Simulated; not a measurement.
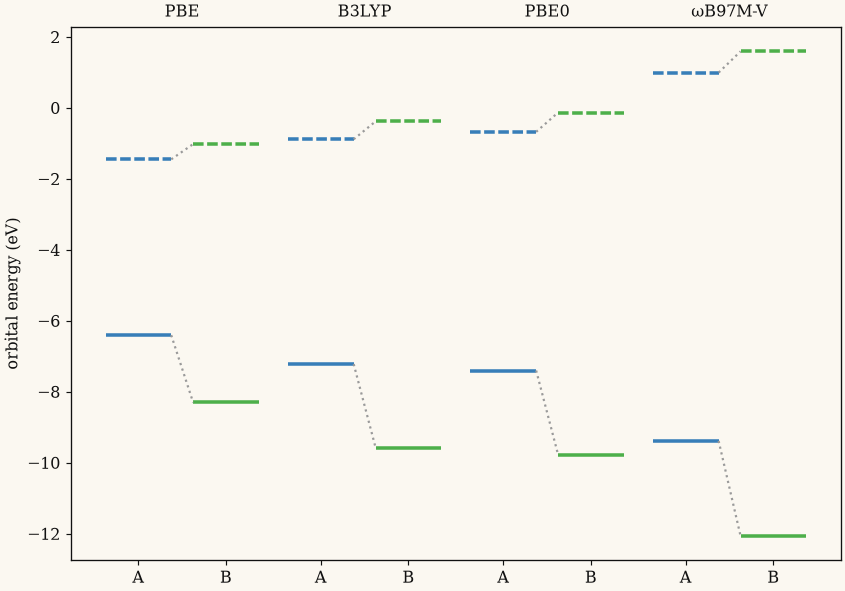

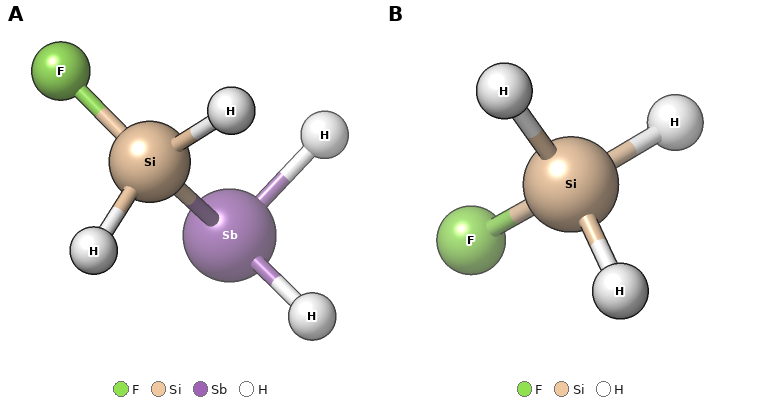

One change: A, SiSbH₄F (SMILES F[SiH2][SbH2]), becomes B, SiH₃F (SMILES F[SiH3]). SbH₂ on Si is replaced by H. HOMO (solid) and LUMO (dashed) computed in def2-TZVPP at PBE0-D4/def2-TZVP geometries, both minima by their frequencies, gas phase. Empty levels above zero depend strongly on the basis.

**What does the change do to HOMO and LUMO?**

PBE: the HOMO falls by 1.90 eV, the LUMO rises by 0.43 eV, and the separation goes from 4.95 to 7.28 eV. B3LYP: the HOMO falls by 2.36 eV, the LUMO rises by 0.50 eV, and the separation goes from 6.34 to 9.19 eV. PBE0: the HOMO falls by 2.37 eV, the LUMO rises by 0.54 eV, and the separation goes from 6.73 to 9.64 eV. ωB97M-V: the HOMO falls by 2.68 eV, the LUMO rises by 0.60 eV, and the separation goes from 10.38 to 13.65 eV.

**Do the functionals agree on the effect?**

They agree on the direction for both levels; the HOMO shift lies between −2.68 and −1.90 eV and the LUMO shift between 0.43 and 0.60 eV, while the separations themselves differ by up to 6.4 eV between functionals.

Known limits of this run: core potentials past krypton; spin-orbit coupling is left out, and with Sb it can shift these values.
